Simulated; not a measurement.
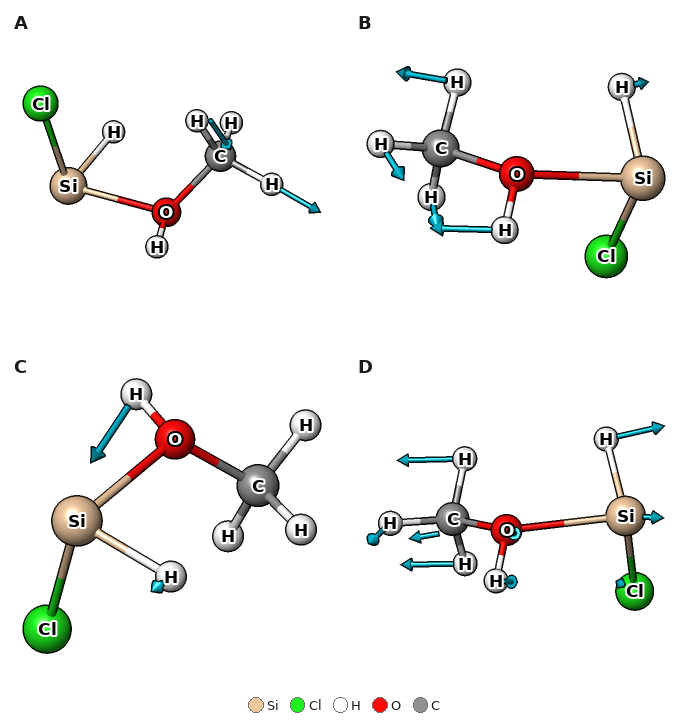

4 normal modes of one molecule or complex, as arrows. Harmonic vibrations computed with RKS PBE0-D4/def2-TZVP at a stationary point of the same level.

Match the panels to the wavenumbers 266 cm⁻¹, 538 cm⁻¹, 1103 cm⁻¹, 3167 cm⁻¹.

A: 3167 cm⁻¹, out-of-phase stretching of 2 C–H bonds
B: 1103 cm⁻¹, angle bending
C: 538 cm⁻¹, H–O–Si bending
D: 266 cm⁻¹, C–O–Si bending

Run time: the PBE0-D4/def2-TZVP vibrational analysis behind this (9 atoms in its input) took 71 s of wall time on 4 threads (processor not recorded). The program was a development build.
